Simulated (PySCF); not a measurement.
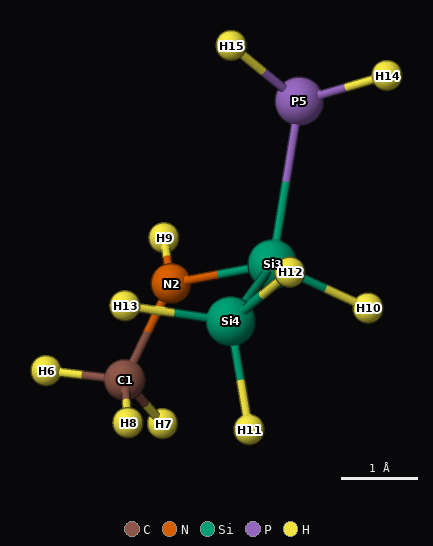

**Figure 1.** The structure (ball-and-stick view, seen at a tilt; atoms are numbered from 1 in the order of the input).

# NMR shielding calculation, with input and output: CH10NPSi2

- system: CH10NPSi2
- method: GIAO PBE0/pcSseg-1 NMR shielding, non-relativistic, gas phase (PySCF 2.14.0)

The geometry comes from this level: GFN2-xTB, coordinate held. Figures and captions count atoms from 1; the log counts them from 0 in places.

**The input**
```
{"job": {"kind": "nmr", "xc": "PBE0", "basis": "pcSseg-1", "every": 1, "pop": false}, "charge": 0, "multiplicity": 1}
C     -2.125227    -0.514814     0.490335
N     -1.209003     0.477726    -0.011707
Si     0.310513     0.107466    -0.727108
Si     1.550126    -1.132107     0.799872
P      0.959112     2.157557    -1.316703
H     -2.756178    -0.088869     1.272762
H     -2.774280    -0.919679    -0.293912
H     -1.552129    -1.336875     0.915562
H     -1.685662     1.308554    -0.333329
H      0.212019    -0.548152    -2.056349
H      1.228440    -2.560875     0.715487
H      2.993958    -1.016734     0.572682
H      1.320733    -0.746302     2.195795
H      2.105243     2.031331    -2.059697
H      1.442013     2.820554    -0.216080
```

The first line tells a small driver script what to run in PySCF; the rest is the geometry in Å.

Launch command:
```bash
OMP_NUM_THREADS=1 python <driver script> task.json out
```

**What the program printed**
```
coarse grid: 13224 points
cycle   1  E = -1018.6143285480  dE =  1.689e-01  |g| = 3.734e-01  |ddm| = 3.376e+00
cycle   2  E = -1018.5894530312  dE =  2.488e-02  |g| = 5.068e-01  |ddm| = 1.022e+00
cycle   3  E = -1018.6471403927  dE = -5.769e-02  |g| = 5.548e-02  |ddm| = 6.706e-01
cycle   4  E = -1018.6477794760  dE = -6.391e-04  |g| = 1.903e-02  |ddm| = 8.026e-02
cycle   5  E = -1018.6478666188  dE = -8.714e-05  |g| = 4.055e-03  |ddm| = 2.523e-02
cycle   6  E = -1018.6478705725  dE = -3.954e-06  |g| = 1.035e-03  |ddm| = 5.983e-03
final grid: 111704 points
cycle   7  E = -1018.6730737569  dE = -1.686e-05  |g| = 6.369e-03  |ddm| = 1.929e-02
cycle   8  E = -1018.6730670597  dE =  6.697e-06  |g| = 8.303e-03  |ddm| = 1.530e-02
cycle   9  E = -1018.6730832772  dE = -1.622e-05  |g| = 8.555e-04  |ddm| = 9.181e-03
cycle  10  E = -1018.6730834239  dE = -1.468e-07  |g| = 1.721e-04  |ddm| = 9.170e-04
cycle  11  E = -1018.6730834300  dE = -6.098e-09  |g| = 2.376e-05  |ddm| = 1.428e-04
cycle  12  E = -1018.6730834302  dE = -1.351e-10  |g| = 6.252e-06  |ddm| = 3.963e-05
```

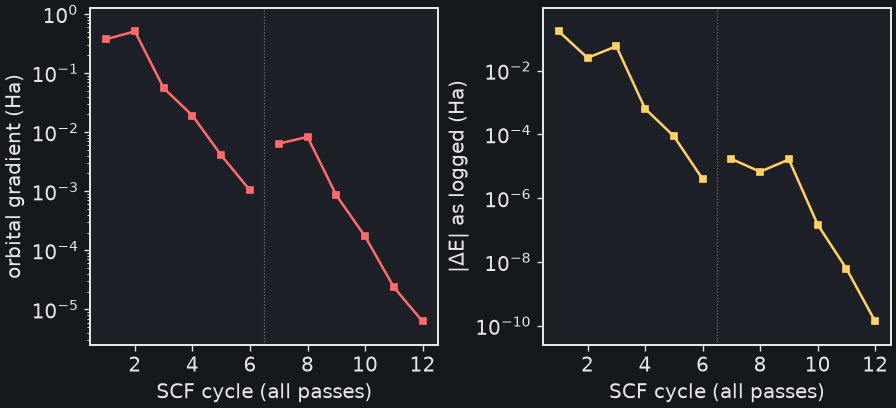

**Figure 2.** Convergence of the self-consistent field: orbital gradient and size of the energy change against the SCF cycle. The dotted line marks the change from a coarse to the final integration grid. The first 6 cycles use a coarse grid, the final grid takes over at cycle 7, and the field converges after 12 cycles in all.

```
converged SCF energy = -1018.6730834302

GIAO shielding tensors (ppm)
atom      isotropic    diamagn.    paramagn.     s11        s22        s33       span
  0 C      153.125     243.218     -90.093    130.270    142.923    186.182     55.912
  1 N      251.441     323.802     -72.361    202.078    249.672    302.573    100.495
  2 Si     384.746     880.648    -495.903    330.034    363.901    460.303    130.269
  3 Si     465.562     880.871    -415.309    445.107    469.103    482.476     37.369
  4 P      575.701     968.882    -393.181    502.016    591.999    633.088    131.073
  5 H       28.727      28.166       0.561     23.607     26.353     36.220     12.613
  6 H       28.742      28.029       0.713     23.599     26.434     36.194     12.595
  7 H       29.293      30.094      -0.802     24.283     29.271     34.324     10.041
  8 H       31.900      33.284      -1.384     21.079     32.465     42.155     21.077
  9 H       26.241      29.698      -3.458     23.563     23.616     31.544      7.982
 10 H       28.006      29.588      -1.582     24.488     26.028     33.502      9.014
 11 H       28.385      29.527      -1.142     24.905     26.484     33.767      8.861
 12 H       28.179      29.960      -1.782     25.077     26.216     33.242      8.165
 13 H       30.137      30.729      -0.592     25.167     26.527     38.716     13.549
 14 H       30.097      31.420      -1.323     25.010     27.354     37.928     12.918
```

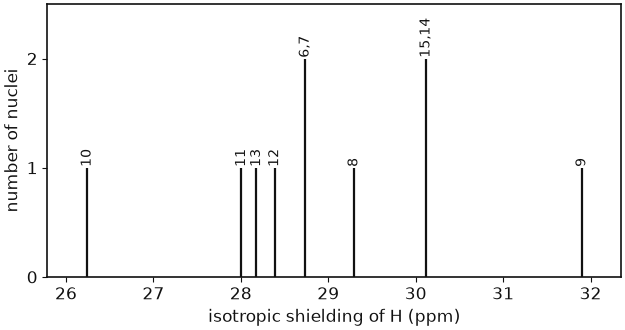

**Figure 3.** Isotropic shieldings of the hydrogen nuclei in this fixed geometry, labelled by atom number; shielding grows to the right, so chemical shift grows to the left. The least shielded is H10 (26.2 ppm), the most shielded H9 (31.9 ppm).

**Results in brief**

```tsv
quantity	value
outcome	converged
total energy	−1018.673083 hartree
HOMO	−6.74 eV
LUMO	−0.29 eV
dipole moment	0.80 D
isotropic shielding, C	153.1 ppm
isotropic shielding, N	251.4 ppm
isotropic shielding, Si	384.7 to 465.6 ppm
isotropic shielding, P	575.7 ppm
isotropic shielding, H	26.2 to 31.9 ppm
hardware	1 CPU thread, shared host
wall time	12 s
peak memory	0.72 GiB
```

Hardware used: one thread of Intel Xeon 6975P-C. The machine was shared with other jobs.
